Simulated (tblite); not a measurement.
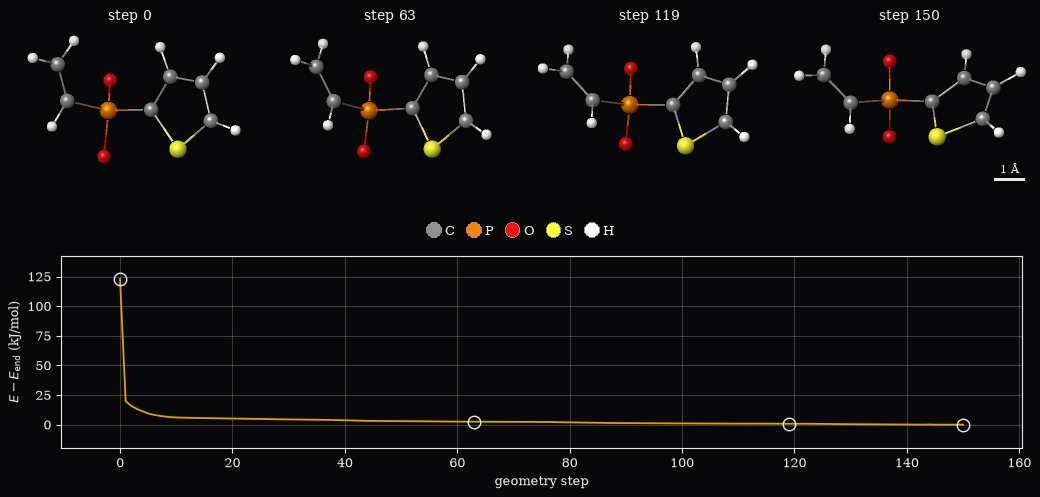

Frames of a relaxation of C6H6O2PS (charge −1), marked on the history of the run. Style: ball-and-stick. Shown at a tilt.

Computed with tblite, GFN2-xTB geometry optimisation, gas phase. 

> Describe the path.

The atom that moves furthest after the best rigid fit is an H atom (1.22 Å). Largest moves by element: H 1.22 Å, S 1.02 Å, O 0.76 Å, C 0.61 Å, P 0.36 Å. Among the contacts that change: O–P 1.688 → 1.490 Å, C–S 1.661 → 1.726 Å, C–C 1.358 → 1.414 Å, C–P 1.793 → 1.843 Å. Bond angles that change, for instance: C–P–C 106.0° → 97.6°, O–P–O 111.9° → 119.9°, S–C–H 127.0° → 119.7°. Among other motions, torsion angles change about C–P by about 50°, C–P by about 35°. The energy falls by 122.9 kJ/mol in 150 geometry steps. Cost: 4.1 s on 1 thread of AMD EPYC, with other jobs on the host. From step 0 to 63: an H atom moves most (0.66 Å), energy −120.4 kJ/mol. From step 63 to 119: an H atom moves most (0.56 Å), energy −1.67 kJ/mol. From step 119 to 150: S and H atoms move most (0.56 Å), energy −0.85 kJ/mol.

```csv
step,"E − E(0), kJ/mol"
0,0.00
1,-103.04
2,-107.07
3,-109.68
4,-111.54
5,-113.51
6,-114.54
7,-115.38
8,-116.04
9,-116.53
10,-116.81
17,-117.47
25,-118.13
32,-118.52
39,-119.04
47,-119.80
54,-120.03
62,-120.34
69,-120.46
76,-120.62
84,-121.20
91,-121.60
98,-121.79
106,-121.94
113,-121.97
121,-122.07
128,-122.42
135,-122.63
143,-122.84
150,-122.88
```
